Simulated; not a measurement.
# 1T-BiTeI under honeycomb PbTe, AB: dipole of the cell against applied field, fitted and tested on a withheld row

System: 1T-BiTeI under honeycomb PbTe, AB, 1 I, 1 Bi, 2 Te and 1 Pb in the cell. Cell as run: a = 4.255, b = 4.255, c = 26.298 Å, angles 90.0, 90.0, 120.0°, 5 atoms. From the study “Stack of 1T-BiTeI under honeycomb PbTe, shifted by a third of the diagonal in a perpendicular field”.

Method: plane-wave DFT, LDA, built-in PAW; response to a field along the normal, atoms held. Semilocal functionals give gaps that are too small, and excitons are not included. The field series itself is without spin-orbit coupling.

Computed values, one withheld:

```tsv
applied field (V/Å)	dipole of the cell (e·Å)
-0.3	-0.1573
-0.1	0.0266
0	0.1181
0.1	?
0.5	0.5730
```

Q: Fit the rows given and predict the dipole of the cell at applied field = 0.1 V/Å.

**Law.** In a weak field the induced dipole is proportional to the field, so the points should lie on a straight line whose intercept is the permanent dipole. In symbols, p = c0 + c1 F, with dipole of the cell in e·Å.

**Fit.** Least squares on 4 rows: the means are 0.025 for F and 0.1401 for the value; the sums about the means are Sxx = 0.3475 and Sxy = 0.31702. So c1 = Sxy/Sxx = 0.912288 and c0 = 0.1401 − c1 × 0.025 = 0.117293.

```tsv
applied field (V/Å)	computed	fit	computed − fit
-0.3	-0.1573	-0.15639	-0.00091
-0.1	0.0266	0.02606	0.00054
0	0.1181	0.11729	0.00081
0.5	0.5730	0.57344	-0.00044
```

The slope, 0.912 e Å²/V, is the response of the cell; times 14.40 eV Å it is a polarisability volume α of 13.1 Å³. Over the cell's area of 15.68 Å², 4πα/A = 10.5 Å, which in a slab model is d (1 − 1/ε).

**Prediction.** At applied field = 0.1 V/Å the law predicts 0.20852 e·Å. The computed value is 0.2094 e·Å, 0.00088 above the prediction (0.4 % of it). The row lies between fitted rows, so this is an interpolation. The miss is 1.3 times the rms residual of the fit, 0.00070.

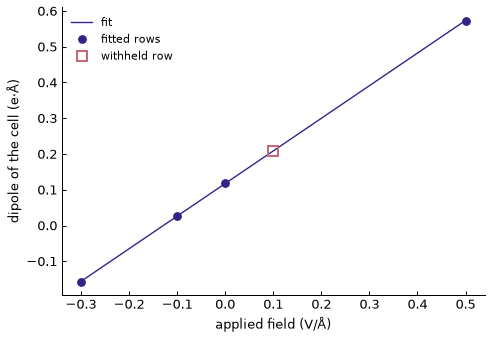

The rows, the fitted law and the withheld row.

Measured cost of this study's runs, whether or not they are used above (LDA, BiTe2PbI, 5 atoms, k-mesh 12×12×1, cutoff 420 eV), all on 4 threads of AMD EPYC 7R43 (Zen 3), shared host:

| run | runs | wall time |
| --- | --- | --- |
| SCF, bands and DOS | 2 | 47 to 49 s each |
| SCF and bands | 3 | 38 to 40 s each |

[Logs are printed without paths, hosts, clocks, repeated set-up lines and the standing remarks that a program may print on its own settings, such as how far it seeks lower states.]

[Hosts, paths, dates, database ids (printed as entryN), source tags and the programs' standing remarks are cut or masked in the printed files.]

[Maps of the electrostatic potential energy from the program leave out the sawtooth potential of an applied field or a dipole correction, so their vacuum need not be flat; planar profiles and work functions include it.]
